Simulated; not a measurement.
# SiTe2 (model cell, started as fluorite): a soft mode frozen in, part 2 of 2

Wanted: the energy along a soft mode of SiTe2 (model cell, started as fluorite) and the structure at the end.

DFT PBEsol, scalar-relativistic, plane waves, PAW.

So far, highest frequency on the path or at a solved wavevector (cm⁻¹): step 2 (the dispersion) 116. Also lowest frequency on the path (cm⁻¹): step 2 -85.4.

The structure was built from a prototype and need not be the compound's stable phase.

## 4. The mode frozen in, largest atomic shift 0.6 Å

The atoms are moved along the unstable eigenvector, the largest shift by 0.6 Å, with the cell fixed.

File input.yaml:

```yaml
crystal:
  lattice:
    - [0.0, 0.0, -6.83545059]
    - [6.83545059, 0.0, 0.0]
    - [3.417725295, -6.83545059, -3.417725295]
  atoms:
    - { symbol: Si, position: [0.5, 0.5, 0.0] }
    - { symbol: Si, position: [0.0, 0.0, 0.0] }
    - { symbol: Si, position: [0.25, 0.75, 0.5] }
    - { symbol: Si, position: [0.75, 0.25, 0.5] }
    - { symbol: Te, position: [0.625, 0.5372223192, 0.25] }
    - { symbol: Te, position: [0.125, 0.2127776808, 0.25] }
    - { symbol: Te, position: [0.4627776808, 0.875, 0.75] }
    - { symbol: Te, position: [0.7872223192, 0.375, 0.75] }
    - { symbol: Te, position: [0.2872223192, 0.375, 0.75] }
    - { symbol: Te, position: [0.9627776808, 0.875, 0.75] }
    - { symbol: Te, position: [0.125, 0.7127776808, 0.25] }
    - { symbol: Te, position: [0.625, 0.0372223192, 0.25] }
kpoints:
  mp_grid: { grid: [6, 6, 6] }
hamiltonian:
  xc: pbesol
scf:
  occupations: { method: methfessel_paxton, width: 0.15 }
output:
  forces: true
  stress: true
  eigenvalues: true
```

The run is started by

```sh
$ dft run input.yaml --threads 4 --pin off --max-ram 7168MiB --backend cpu --events-out ev --progress --plain --runs-dir out
```

Numbers of over 12 decimals in the logs are rounded to 6 here.

The log of the run:

```text
[...]
Crystal: 12 atoms, lattice volume = 319.375 Å³
Basis set: ecut = 420 eV, 6187 PW (Γ), exchange–correlation on 96×96×120 points (8 copies of the dense FFT grid, shifted against one another)
Bands: 87, of which v1, the nominal top of the filled ones, is band 72 counted from 1 (71 counted from 0)
Symmetry: 16 space group operations
[...]
k-points: 30 of 216
[...]
k-point 0: bands = [... 68 lower, 8.4102, 9.4295, 9.6325, 9.6839, 9.6839, 10.3703, 10.6932, 10.9150, ... 11 higher]
  k-point 1: bands = [... 68 lower, 8.8806, 9.0627, 9.3234, 9.7082, 9.7082, 10.5530, 11.0191, 11.0191, ... 11 higher]
  k-point 2: bands = [... 68 lower, 8.9571, 9.6885, 9.6885, 9.7608, 9.7608, 10.4186, 10.7075, 11.0053, ... 11 higher]
  k-point 29: bands = [... 68 lower, 7.8986, 7.8986, 8.9113, 8.9113, 9.6962, 9.6962, 10.1170, 10.1170, ... 11 higher]
[key lines of the parts left out:]
SCF converged after 6 iterations
Free energy (F): -57694.219662 eV
Fermi energy:    9.444527 eV
P = ⅓ Tr σ = 1.9051 GPa (19.051 kbar)
```

The job ended after 9 s (4 threads of Arm Neoverse V2, shared host; peak memory 1.3 GiB; 35 s of CPU time).

This step gave:

```
pressure                         : 1.905 GPa
energy from the undistorted cell : -69.76 meV/atom
```

The energy, extrapolated to zero smearing, is -69.76 meV/atom against the undistorted cell.

The run ends at a pressure of 1.91 GPa, with forces up to 0.12 eV/Å.

## 5. Energy along the mode, all amplitudes (two of the runs are shown above)

An imaginary frequency means negative curvature, so the energy should fall and then rise again as anharmonic terms take over.

Numbers from this step:

- depth at the lowest point sampled: 69.76 meV/atom
- largest atomic shift at that point: 0.6 Å

The energy from the parent by largest atomic shift:

```
largest atomic shift (Å)  energy from the parent (meV/atom)
                   0.000                                  0
                   0.040                              -1.22
                   0.080                              -4.76
                   0.140                              -13.4
                   0.220                              -28.5
                   0.320                              -48.9
                   0.450                              -67.9
                   0.600                              -69.8
```

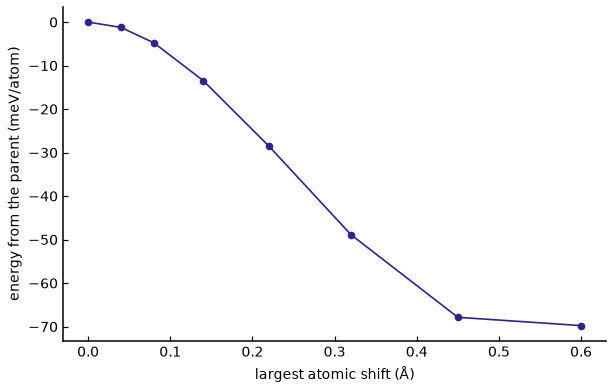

Energy from the parent against largest atomic shift.

Displacement at unit largest shift by atom:

```
atom  x (Å)  y (Å)  z (Å)  size
 Si1   0.00   0.00   0.00  0.00
 Si2   0.00   0.00   0.00  0.00
 Si3   0.00   0.00   0.00  0.00
 Si4   0.00   0.00   0.00  0.00
 Te5  -1.00   0.00   0.00  1.00
 Te6   1.00   0.00   0.00  1.00
 Te7   0.00   0.00  -1.00  1.00
 Te8   0.00   0.00   1.00  1.00
 Te9   0.00   0.00   1.00  1.00
Te10   0.00   0.00  -1.00  1.00
Te11   1.00   0.00   0.00  1.00
Te12  -1.00   0.00   0.00  1.00
```

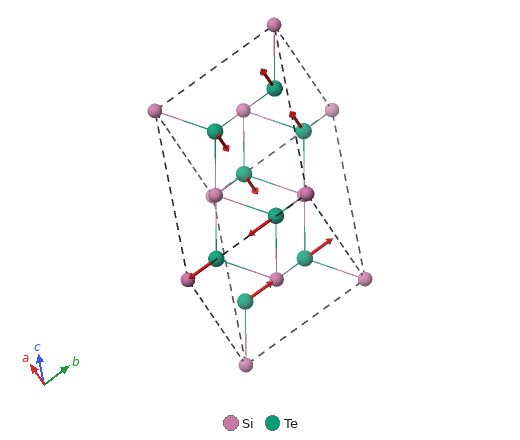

Displacement at unit largest shift as arrows, the longest 1 Å. Some periodic images of atoms are drawn too.

The lowest of the steps tried is the last one, at 0.6 Å, 69.8 meV/atom below the parent; the bottom of the well need not coincide with a step.

## 6. Relaxing from the distorted cell

Starting from the lowest point found, all atoms and the cell are let go, so that strain and other modes of the same symmetry can join in.

Edit input.yaml of step 4 so:

```diff
@@ -28 +28,6 @@
   eigenvalues: true
+relax:
+  adjacent_minimum: "off"
+  f_tol: 0.002
+  max_steps: 120
+  cell: { stress_tol: 0.03 }
```

The log of the run:

```text
[...]
Crystal: 12 atoms, lattice volume = 319.375 Å³
Basis set: ecut = 420 eV, 6187 PW (Γ), exchange–correlation on 96×96×120 points (8 copies of the dense FFT grid, shifted against one another)
Bands: 87, of which v1, the nominal top of the filled ones, is band 72 counted from 1 (71 counted from 0)
Symmetry: 16 space group operations
[...]
k-points: 30 of 216
[...]
SCF iter   1: F=—  HF=-57694.233956 eV  |F-HF|=—  |Δ(HF+E_count)|=         —  Δρ=3.48e-3  dr2=3.99e-2  ethr=1.77e-3  ⟨swp⟩=8.6  Hψ=11177  notcnv=0
[...]
SCF iter   6: F=-57694.219662 eV  HF=-57694.219662 eV  |F-HF|=6.13e-9  |Δ(HF+E_count)|=   1.60e-7  S|Δr|=    0.00e0  Δρ=3.20e-6  dr2=3.15e-8  ethr=6.94e-11  ⟨swp⟩=10.6  Hψ=12457  notcnv=0
SCF 1 converged in 6 iterations: F = -57694.219662 eV  dr2 = 3.15e-8
[...]
relax step   1: F+E_penalty+E_count = -57694.21966197 eV  Δ(F+E_penalty+E_count) = +0.000e0 eV  max|allowed force component| = 1.182e-1 eV/Å  Δτ_max = 0.0000 Å  P = +1.905 GPa  Ω = 319.375 Å³  (6 SCF iters, dr2 threshold 1.00e-7 eV, accepted)
Crystal: 12 atoms, lattice volume = 343.853 Å³
Basis set: ecut = 420 eV, 6683 PW (Γ), exchange–correlation on 96×96×120 points (8 copies of the dense FFT grid, shifted against one another)
[...]
SCF iter   6: F=-57694.379300 eV  HF=-57694.379300 eV  |F-HF|=3.12e-9  |Δ(HF+E_count)|=   2.34e-7  S|Δr|=    0.00e0  Δρ=3.75e-6  dr2=4.84e-8  ethr=8.33e-10  ⟨swp⟩=7.4  Hψ=10878  notcnv=0
SCF 2 converged in 6 iterations: F = -57694.379300 eV  dr2 = 4.84e-8
[...]
relax step   2: F+E_penalty+E_count = -57694.37930005 eV  Δ(F+E_penalty+E_count) = -1.596e-1 eV  max|allowed force component| = 3.363e-2 eV/Å  Δτ_max = 0.0197 Å  P = -1.433 GPa  Ω = 343.853 Å³  energy of the carried Pulay correction = -4.433e-3 eV  (6 SCF iters, dr2 threshold 1.20e-6 eV, accepted)
Crystal: 12 atoms, lattice volume = 351.739 Å³
Basis set: ecut = 420 eV, 6877 PW (Γ), exchange–correlation on 96×96×120 points (8 copies of the dense FFT grid, shifted against one another)
[...]
SCF iter   5: F=-57694.618970 eV  HF=-57694.618970 eV  |F-HF|=5.61e-8  |Δ(HF+E_count)|=   9.80e-6  S|Δr|=    0.00e0  Δρ=1.11e-5  dr2=3.20e-7  ethr=8.33e-10  ⟨swp⟩=5.7  Hψ=13036  notcnv=0
SCF 3 converged in 5 iterations: F = -57694.618970 eV  dr2 = 3.20e-7
[...]
relax step   3: F+E_penalty+E_count = -57694.61896990 eV  Δ(F+E_penalty+E_count) = -2.397e-1 eV  max|allowed force component| = 8.424e-2 eV/Å  Δτ_max = 0.0534 Å  P = -2.045 GPa  Ω = 351.739 Å³  energy of the carried Pulay correction = -5.793e-3 eV  (5 SCF iters, dr2 threshold 1.20e-6 eV, accepted)
[...]
relax step   4: F+E_penalty+E_count = -57694.70189470 eV  Δ(F+E_penalty+E_count) = -8.292e-2 eV  max|allowed force component| = 9.004e-2 eV/Å  Δτ_max = 0.0398 Å  P = -0.554 GPa  Ω = 342.334 Å³  energy of the carried Pulay correction = -4.168e-3 eV  (5 SCF iters, dr2 threshold 1.20e-6 eV, accepted)
[...]
relax step   5: F+E_penalty+E_count = -57694.72214337 eV  Δ(F+E_penalty+E_count) = -2.025e-2 eV  max|allowed force component| = 1.187e-2 eV/Å  Δτ_max = 0.0577 Å  P = -0.137 GPa  Ω = 342.955 Å³  energy of the carried Pulay correction = -4.276e-3 eV  (5 SCF iters, dr2 threshold 8.91e-7 eV, accepted)
[...]
relax step   6: F+E_penalty+E_count = -57694.73099320 eV  Δ(F+E_penalty+E_count) = -8.850e-3 eV  max|allowed force component| = 2.064e-2 eV/Å  Δτ_max = 0.0070 Å  P = +0.082 GPa  Ω = 339.372 Å³  energy of the carried Pulay correction = -3.646e-3 eV  (5 SCF iters, dr2 threshold 2.55e-7 eV, accepted)
[...]
relax step   7: F+E_penalty+E_count = -57694.73225734 eV  Δ(F+E_penalty+E_count) = -1.264e-3 eV  max|allowed force component| = 4.044e-3 eV/Å  Δτ_max = 0.0120 Å  P = +0.003 GPa  Ω = 339.679 Å³  energy of the carried Pulay correction = -3.701e-3 eV  (5 SCF iters, dr2 threshold 4.28e-8 eV, accepted)
[...]
relax step   8: F+E_penalty+E_count = -57694.73228739 eV  Δ(F+E_penalty+E_count) = -3.005e-5 eV  max|allowed force component| = 2.797e-4 eV/Å  Δτ_max = 0.0024 Å  P = +0.007 GPa  Ω = 339.772 Å³  energy of the carried Pulay correction = -3.717e-3 eV  (5 SCF iters, dr2 threshold 1.02e-9 eV, accepted)
Basis set: ecut = 420 eV, 6653 PW (Γ), exchange–correlation on 100×100×120 points (8 copies of the dense FFT grid, shifted against one another)
[...]
SCF iter   6: F=-57694.738153 eV  HF=-57694.738153 eV  |F-HF|=1.46e-11  |Δ(HF+E_count)|=  5.68e-10  S|Δr|=    0.00e0  Δρ=7.00e-8  dr2=2.22e-11  ethr=1.00e-12  ⟨swp⟩=5.5  Hψ=12359  notcnv=0
SCF 9 converged in 6 iterations: F = -57694.738153 eV  dr2 = 2.22e-11
relax step   9: F+E_penalty+E_count = -57694.73815344 eV  Δ(F+E_penalty+E_count) = -5.866e-3 eV  max|allowed force component| = 3.104e-4 eV/Å  Δτ_max = 0.0000 Å  P = +0.017 GPa  Ω = 339.772 Å³  stress off target by 2.73e-2 GPa  SCF on the basis re-selected at this cell (its energy is not comparable with the rows above)  (6 SCF iters)
basis re-selected at this cell: Δ(F+E_penalty+E_count) = -5.866e-3 eV, ΔP = +0.010 GPa vs the last step (what re-selecting the basis moved, of the pressure what is left beyond the Pulay correction that the steps carried, after the strain that the cell walked since its last selection, with what the two solves' SCF thresholds leave and, on support functions, any second-order correction that the steps lacked; it is no measure of the basis error at this ecutwfc). The dense FFT grid was sized anew with the basis: this SCF ran on 50×50×60 points, the steps before it on 48×48×60, so part of this shift can come from that change (see relax.cell in the input reference). [rest of the remark cut]
SCF converged after 6 iterations
[...]
Free energy (F): -57694.738153 eV
[...]
Internal energy: -57694.739288 eV  (E = F + TS)
E sigma→0 (E₀):  -57694.738437 eV
Entropy (-TS):   0.001135 eV (0.095 meV/atom)
Fermi energy:    8.802383 eV
[...]
--- Forces (eV/Å), atoms counted from 1 ---
  atom   1  Si     0.00000000     0.00000000    -0.00000000
  atom   2  Si     0.00000000     0.00000000     0.00000000
  atom   3  Si    -0.00000000     0.00000000     0.00000000
  atom   4  Si    -0.00000000    -0.00000000    -0.00000000
  atom   5  Te    -0.00031035     0.00000000     0.00000000
  atom   6  Te     0.00031035     0.00000000     0.00000000
  atom   7  Te     0.00000000     0.00000000    -0.00031035
  atom   8  Te     0.00000000     0.00000000     0.00031035
  atom   9  Te     0.00000000    -0.00000000     0.00031035
  atom  10  Te    -0.00000000    -0.00000000    -0.00031035
  atom  11  Te     0.00031035    -0.00000000    -0.00000000
  atom  12  Te    -0.00031035     0.00000000    -0.00000000
  max |Σ_I F_I| component: 2.99e-17 eV/Å
--- Stress (GPa, compression-positive) ---
        0.027254       0.000000       0.000000
        0.000000      -0.002854      -0.000000
        0.000000      -0.000000       0.027254
  P = ⅓ Tr σ = 0.0172 GPa (0.172 kbar)
--- Band table (eV; the first three rows and the last of 30) ---
  k-point 0: bands = [... 68 lower, 8.0556, 8.0556, 8.1653, 8.5511, 9.0278, 9.6396, 9.6396, 10.0621, ... 11 higher]
  k-point 1: bands = [... 68 lower, 8.0984, 8.0984, 8.3239, 8.3239, 8.8790, 9.7474, 9.8088, 10.0264, ... 11 higher]
  k-point 2: bands = [... 68 lower, 7.9184, 8.1746, 8.1746, 9.1693, 9.1693, 9.5123, 9.5652, 9.9474, ... 11 higher]
  k-point 29: bands = [... 68 lower, 7.8820, 7.8820, 8.5204, 8.5204, 9.1531, 9.1531, 9.3784, 9.3784, ... 11 higher]
--- Relaxed structure (8 steps of the walk, 8 accepted, 1 SCFs on fresh bases) ---
  F+E_penalty+E_count = -57694.73815344 eV   max|allowed force component| = 3.104e-4 eV/Å   (the final SCF, on the basis selected at the relaxed cell)
  cell:  # Å, volume = 339.7719 Å³
    - [0.0, 0.0, -7.367239]
    - [7.367239, 0.0, 0.0]
    - [3.683620, -6.260052, -3.683620]
  atoms:
    - { symbol: Si, position: [0.500000, 0.500000, 0] }
    - { symbol: Si, position: [3.383777856604665e-19, 0, 0] }
    - { symbol: Si, position: [0.250000, 0.750000, 0.500000] }
    - { symbol: Si, position: [0.750000, 0.250000, 0.500000] }
    - { symbol: Te, position: [0.625000, 0.539940, 0.250000] }
    - { symbol: Te, position: [0.125000, 0.210060, 0.250000] }
    - { symbol: Te, position: [0.460060, 0.875000, 0.750000] }
    - { symbol: Te, position: [0.789940, 0.375000, 0.750000] }
    - { symbol: Te, position: [0.289940, 0.375000, 0.750000] }
    - { symbol: Te, position: [0.960060, 0.875000, 0.750000] }
    - { symbol: Te, position: [0.125000, 0.710060, 0.250000] }
    - { symbol: Te, position: [0.625000, 0.039940, 0.250000] }
```

Run time: 1.8 min. Hardware: 4 threads; peak memory 1.4 GiB; 7.1 min of CPU time.

The steps of the relaxation:

```
step  energy less that of the first step (eV)  largest force component (eV/Å)  pressure (GPa)  volume (Å³)
   1                                   0.0000                          0.1182            1.91       319.38
   2                                  -0.1596                          0.0336           -1.43       343.85
   3                                  -0.3993                          0.0842           -2.04       351.74
   4                                  -0.4822                          0.0900           -0.55       342.33
   5                                  -0.5025                          0.0119           -0.14       342.95
   6                                  -0.5113                          0.0206            0.08       339.37
   7                                  -0.5126                          0.0040            0.00       339.68
   8                                  -0.5126                          0.0003            0.01       339.77
  9*                                  -0.5185                          0.0003            0.02       339.77
```

Relaxation steps marked * repeat the geometry before them on a plane-wave basis chosen anew for their cell, so energy and pressure can jump there.

The run keeps the 16 symmetry operations that it works with, so distortions that break them were not tested.

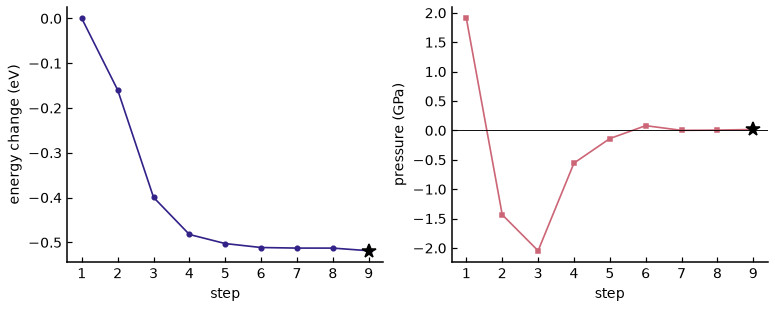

Energy and pressure along the relaxation. Stars mark steps on a basis chosen anew.

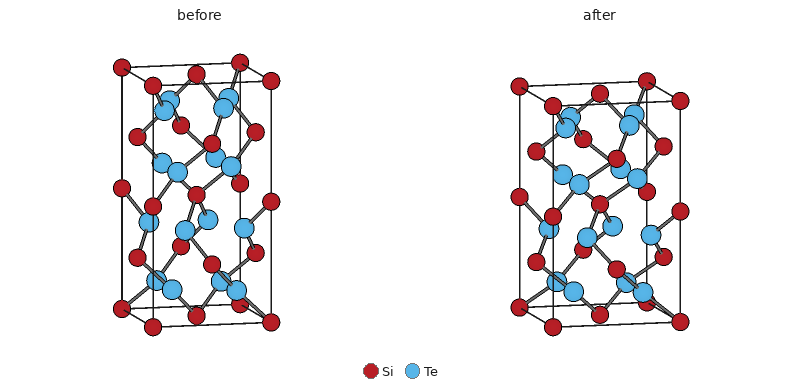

The structure before and after the relaxation, drawn at the same scale. Bonds to atoms that aren't drawn are left out.

```
conventional cell, symmetrised  before   after  change
                         a (Å)   6.835   7.367  +7.8 %
                         b (Å)   6.835   7.367  +7.8 %
                         c (Å)  13.671  12.520  -8.4 %
              volume (Å³/atom)   26.61   28.31  +6.4 %
```

The atoms that moved most (Å, as changes of fractional coordinates times the final cell):

```
atom      dx     dy      dz  length
Te10   0.000  0.000   0.020   0.020
 Te6  -0.020  0.000   0.000   0.020
 Te8   0.000  0.000  -0.020   0.020
 Te7   0.000  0.000   0.020   0.020
 Te9   0.000  0.000  -0.020   0.020
Te11  -0.020  0.000   0.000   0.020
 Te5   0.020  0.000   0.000   0.020
Te12   0.020  0.000   0.000   0.020
```

The relaxed structure:

```cif
data_structure
_symmetry_space_group_name_H-M 'P 1'
_symmetry_Int_Tables_number 1
_cell_length_a 7.3672
_cell_length_b 7.3672
_cell_length_c 8.1441
_cell_angle_alpha 63.108
_cell_angle_beta 63.108
_cell_angle_gamma 90.000
_cell_volume 339.77
loop_
_atom_site_label
_atom_site_type_symbol
_atom_site_fract_x
_atom_site_fract_y
_atom_site_fract_z
_atom_site_occupancy
Si1 Si 0.50000 0.50000 0.00000 1
Si2 Si 0.00000 0.00000 0.00000 1
Si3 Si 0.25000 0.75000 0.50000 1
Si4 Si 0.75000 0.25000 0.50000 1
Te5 Te 0.62500 0.53994 0.25000 1
Te6 Te 0.12500 0.21006 0.25000 1
Te7 Te 0.46006 0.87500 0.75000 1
Te8 Te 0.78994 0.37500 0.75000 1
Te9 Te 0.28994 0.37500 0.75000 1
Te10 Te 0.96006 0.87500 0.75000 1
Te11 Te 0.12500 0.71006 0.25000 1
Te12 Te 0.62500 0.03994 0.25000 1
```

Numbers from this step:

```yaml
pressure: 0.01722 GPa
volume_per_atom: 28.31 Å³
```

The distorted start has space group I4_1/acd; the relaxation ends in I4_1/acd.

## 7. The phases reached

The phases reached along the modes that were followed are set side by side.

Energies are those of the first relaxation, on the mesh of the frozen mode; space group, volume and gap are those of the last relaxation. Phases, by row:

```
                   mode frozen in  space group  energy from parent (meV/atom)  volume (Å³/atom)  gap on mesh (eV)  lowest zone-centre optical mode (cm⁻¹)  largest shift (Å)
                           parent        Fm-3m                              0             26.61                 0                                       –                  –
    q = (0, -0.5, -0.5), 85i cm⁻¹     P4_2/nmc                         -342.1             30.21                 0                                    33.5              1.306
q = (0.25, -0.5, -0.25), 73i cm⁻¹     I4_1/acd                           -113             28.31                 0                                       –              0.627
```

## 8. Summary of results

| Property | Result |
| --- | --- |
| unstable mode of the parent | q = (0.25, -0.5, -0.25), 73i cm⁻¹ |
| depth at the lowest point sampled | 69.8 meV/atom |
| largest atomic shift at that point | 0.6 Å |
| space group reached (within 0.01 Å) | I4_1/acd |
| energy gained over the parent (first relaxation, on the mesh of the frozen mode) | 113 meV/atom |
| volume per atom, phase reached | 28.3 Å³ |

Along this mode the structure falls into I4_1/acd, 113 meV/atom below the parent. At the parent's cell the well is 69.76 meV/atom deep on the steps tried, with its lowest point at a shift of 0.6 Å. That is the last step tried, so the steps alone don't bracket the bottom of the well. Relaxing atoms and cell changes the gain by +43.24 meV/atom against the lowest step (energies at zero smearing). The modes of the phase reached were not computed on this path. Of the 2 patterns followed to their end from this parent, this one ends 229 meV/atom above the lowest, P4_2/nmc. Each path keeps the symmetry of its pattern, so a lower phase may lie along a pattern not tried. With no gap, or one that is small against the smearing, the frequencies hang on the k mesh and the smearing, most of all near Kohn anomalies. Spin-orbit coupling is left out, which can matter for the heavy elements here. The starting cell was built on a prototype and not taken from a measurement, so the phase need not exist.

[Logs are printed without paths, hosts, clocks, repeated set-up lines and the standing remarks that a program may print on its own settings, such as how far it seeks lower states.]

[Hosts, paths, dates, database ids (printed as entryN), source tags and the programs' standing remarks are cut or masked in the printed files.]
